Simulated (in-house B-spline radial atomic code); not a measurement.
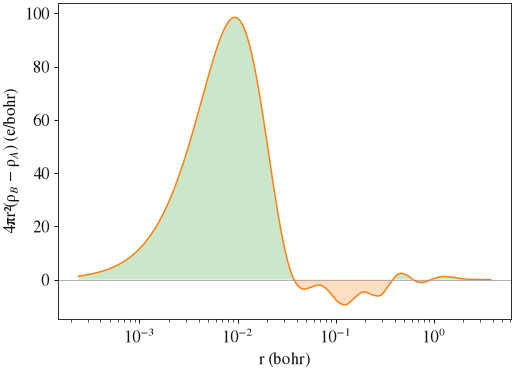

Two charge states of polonium were computed: Po⁷⁺ in [Ne] 3s2 3p5 3d10 4s2 4p6 4d10 4f14 5s2 5p6 5d10 (3p1/2: 2, 3p3/2: 3); Po⁸⁺ in 2s2 2p6 3s2 3p6 3d10 4s2 4p6 4d10 4f14 5s2 5p6 5d10. Computed with an in-house B-spline radial code: Dirac-Hartree-Fock, average of configuration, Fermi nucleus, basis-set limit.

The plot shows the radial density of run B less that of run A; on the logarithmic r axis, areas aren't charges.

> Assign A and B and describe the change of the density.

A is Po⁸⁺ in 2s2 2p6 3s2 3p6 3d10 4s2 4p6 4d10 4f14 5s2 5p6 5d10; B is Po⁷⁺ in [Ne] 3s2 3p5 3d10 4s2 4p6 4d10 4f14 5s2 5p6 5d10 (3p1/2: 2, 3p3/2: 3). B holds 3.0 electrons more than A where the difference is positive (most at r = 0.0094 bohr) and 2.0 electrons fewer where it is negative (most at r = 0.12 bohr), a net change of +1. The energy of B less that of A is −185.5 keV.

Cost: two timed runs behind this needed 1.4 s of wall time each, on one thread (processor not recorded).
